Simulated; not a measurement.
# HF/STO-3G run of C5H8 (1,4-pentadiene)

What is the electronic atomisation energy of C5H8 (1,4-pentadiene) at HF/STO-3G? 

The calculation is run with an electronic-structure code.

25 further runs of the same task are left out: 25 set aside as unsound or not needed.

## 1. The molecule

C5H8 has 13 atoms, charge 0, and is taken as a singlet. As SMILES, `C=CCC=C`. Geometry: relaxed at PBE0-D4/def2-TZVP. This is one conformer, not always the lowest.

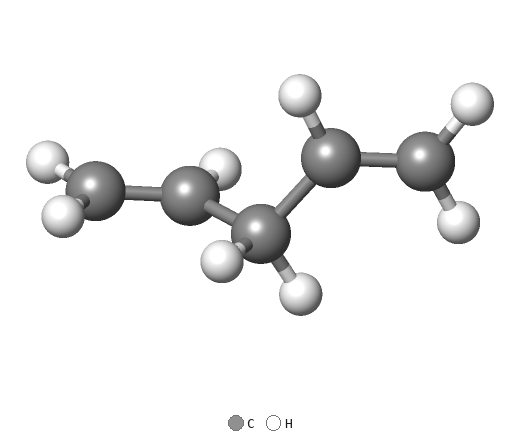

The structure, seen from a chosen angle (carbon grey, hydrogen white).

## 2. A single-point energy at HF/STO-3G

Input file in.yaml:

```yaml
basis:
  gaussian:
    orbitals: STO-3G
crystal:
  periodic: [false, false, false]
  atoms:
    - {symbol: C, position_ang: [-0.915460, 1.603210, -1.477320]}
    - {symbol: C, position_ang: [0.029350, 0.880420, -0.893480]}
    - {symbol: C, position_ang: [-0.156070, -0.510820, -0.370950]}
    - {symbol: C, position_ang: [0.061710, -0.583130, 1.109020]}
    - {symbol: C, position_ang: [1.009800, -1.294020, 1.702060]}
    - {symbol: H, position_ang: [-1.916380, 1.209870, -1.628060]}
    - {symbol: H, position_ang: [-0.724340, 2.610440, -1.828840]}
    - {symbol: H, position_ang: [1.019910, 1.308400, -0.752450]}
    - {symbol: H, position_ang: [-1.168910, -0.850990, -0.614460]}
    - {symbol: H, position_ang: [0.544880, -1.190850, -0.868020]}
    - {symbol: H, position_ang: [-0.614050, 0.017810, 1.714420]}
    - {symbol: H, position_ang: [1.705180, -1.899450, 1.128320]}
    - {symbol: H, position_ang: [1.124390, -1.300900, 2.779760]}
hamiltonian:
  xc: hf
accuracy: high
output: {orbitals: {seedname: orbitals}}
```

Launch:

```
$ dft run in.yaml --threads 1 --pin off --max-ram 3480MiB --events-out events.jsonl --progress --plain --runs-dir runs
```

What it wrote:

```text
Warning: RAYON_NUM_THREADS=1 ignored (pool sized by the plan → 1); use --threads N
Functional definition: HF
  name "HF"
  exchange = exact_x
  correlation = 0
694 factors; integrals over basis functions are off by at most 4.5e-9 eV
mean field evaluation 1: about -5212.3555 eV, gradient 1.5e1 eV
mean field evaluation 2: about -5212.5728 eV, gradient 1.5e1 eV
mean field evaluation 4: about -5213.4644 eV, gradient 1.9e0 eV
mean field evaluation 8: about -5213.4742 eV, gradient 5.3e-5 eV
mean field -5213.47424347 eV, -191.5916446276 hartree, gradient 2.7e-8 eV, S^2 0.000000; 0 other end points of the search recorded, 0 dependent functions left out
reference -5213.47424347 eV, -191.5916446276 hartree; 19, 19 occupied and 14, 14 virtual orbitals, 694 factors
Total energy: -5213.47424347 eV, -191.5916446276 hartree
```

Wall time 0.32 s (1 thread of Arm Neoverse V2, shared host).

## 3. The C atom, same level

Input file input.yaml:

```yaml
crystal:
  periodic: [false, false, false]
  atoms:
    - symbol: C
      position_ang: [0.000000, 0.000000, 0.000000]
basis:
  gaussian: {orbitals: STO-3G}
magnetization: {spin_polarized: true, initial_magnetization: 2}
hamiltonian: {xc: hf}
accuracy: high
```

Run the same way, it converges to -37.19839 Eh (log not shown).

## 4. The H atom at the same level

Input file in.yaml:

```yaml
crystal:
  periodic: [false, false, false]
  atoms:
    - {symbol: H, position_ang: [0.000000, 0.000000, 0.000000]}
basis:
  gaussian:
    orbitals: STO-3G
magnetization:
  spin_polarized: true
  initial_magnetization: 1
accuracy: high
hamiltonian:
  xc: hf
```

Run the same way, it converges to -0.46658 Eh (log not shown).

## 5. Outcome

Level: HF/STO-3G.

```
                     quantity          value
       molecule: total energy  -191.59164 Eh
        molecule: HOMO energy       -8.28 eV
        molecule: LUMO energy        8.26 eV
      molecule: HOMO–LUMO gap       16.54 eV
         C atom: total energy   -37.19839 Eh
                 C atom: ⟨S²⟩          2.000
         H atom: total energy    -0.46658 Eh
                 H atom: ⟨S²⟩          0.750
electronic atomisation energy      50.804 eV
```

**Reading.** Taking the molecule apart into free atoms costs 50.80 eV (1172 kcal/mol), before zero-point energy and without spin-orbit coupling. Hartree–Fock lacks the correlation of the bonding pairs, which as a rule makes this value much too low; in minimal bases other errors can mask that. In a minimal basis such a difference can be off by several eV, whatever the method.
